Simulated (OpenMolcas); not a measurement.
## Run report: CH2AlN, single-point calculation

CH2AlN (AlH2(CN)), SMILES [H][Al]([H])[C]#N, set up with r2SCAN/ANO-L-VTZP, RKS, in an applied electric field (OpenMolcas 26.06).

The geometry comes from this level: GFN2-xTB.

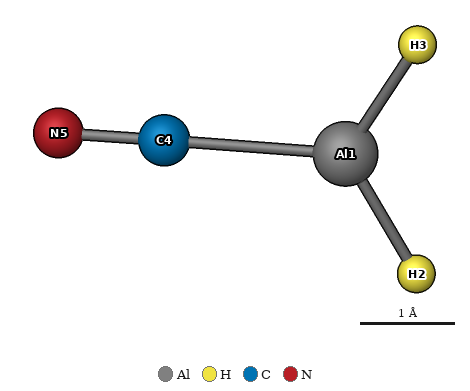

Figure 1. The structure as given in the input (ball-and-stick view, seen at a tilt; atoms are numbered from 1 in the order of the input). Sticks mark near contacts.

Input file:
```
&GATEWAY
  Coord
  5
  angstrom
  Al       0.353320       0.616070       0.007940
  H        1.897570       0.618400       0.058740
  H       -0.410240       1.959830      -0.023840
  C       -0.634730      -1.095760      -0.014750
  N       -1.205910      -2.098530      -0.028080
  Basis = ANO-L-VTZP
  Group = z

&SEWARD

&FFPT
  Dipole
  X 0.001

&SCF
  KSDFT = 2
  1.0 MGGA_X_R2SCAN
  1.0 MGGA_C_R2SCAN
  PrOrbitals = 1 1
```

Run as:
```bash
export MOLCAS_MEM=1860
pymolcas test.input > test.log
```

Output:
```
--- Start Module: gateway ---

                                              &GATEWAY

                       available to each process: 1.9 GB of memory, 1 thread

 Symmetry operators do not match the geometry
--- Stop Module: gateway /rc=_RC_INPUT_ERROR_ ---

.####################.
.# User input error #.
.####################.

    Timing: Wall=0.03 User=0.02 System=0.01
```

Outcome:

- outcome: refused by the program
- hardware: 1 thread of Arm Neoverse V1, 24 GiB of memory available, shared host

Diagnosis:

Some settings of this run were drawn to be unusual or wrong (group set to z (from default)). The program refused the input.

Time and hardware: the OpenMolcas run behind this (5 atoms in its input) lasted 0.24 s of wall time on one thread of Arm Neoverse V1. The machine was shared, so the time is rough.
